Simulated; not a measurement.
Theory: Dirac Kohn-Sham, PBE, spin-unpolarised, spherical densities, finite nucleus (computed with the in-house radial solver). The occupation of the 7s shell is varied from Cf⁺ ([Rn] 5f10 7s1 (5f5/2: 6, 5f7/2: 4)) to Cf ([Rn] 5f10 7s2 (5f5/2: 6, 5f7/2: 4)), with spherical fractional occupations. Wanted, and plotted below: the total energy less the straight line between the end points, and the eigenvalue of 7s (the dashed line is minus the energy to take the whole electron out).

The curve is convex (below the straight line), with the largest deviation among the points computed, −0.67 eV, at 0.5. The end points differ by 6.59 eV, the energy to take the electron out. The eigenvalue, which is the slope of the energy (Janak's theorem), moves from −9.33 eV at 0 to −3.97 eV at 1; for a straight line it would stay constant, and a parabola would sag by an eighth of this change, scaled to a whole electron, 0.67 eV. Convexity is the delocalisation error: fractional charges are too low in energy.

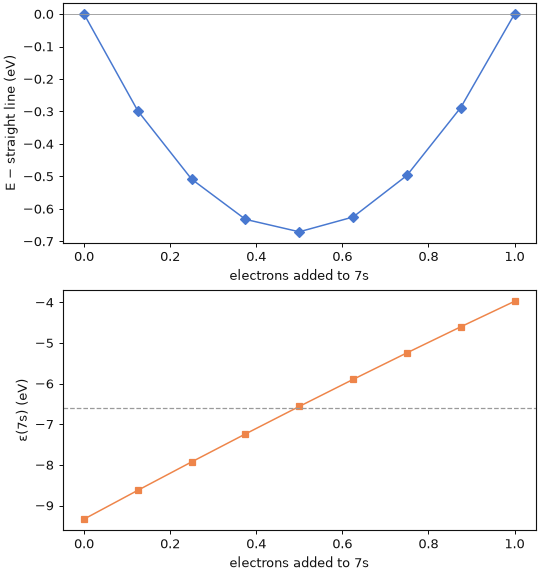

Time and hardware: 9 timed runs behind this took 0.18 to 0.2 s of wall time each (median 0.2 s), on one thread (processor not recorded).
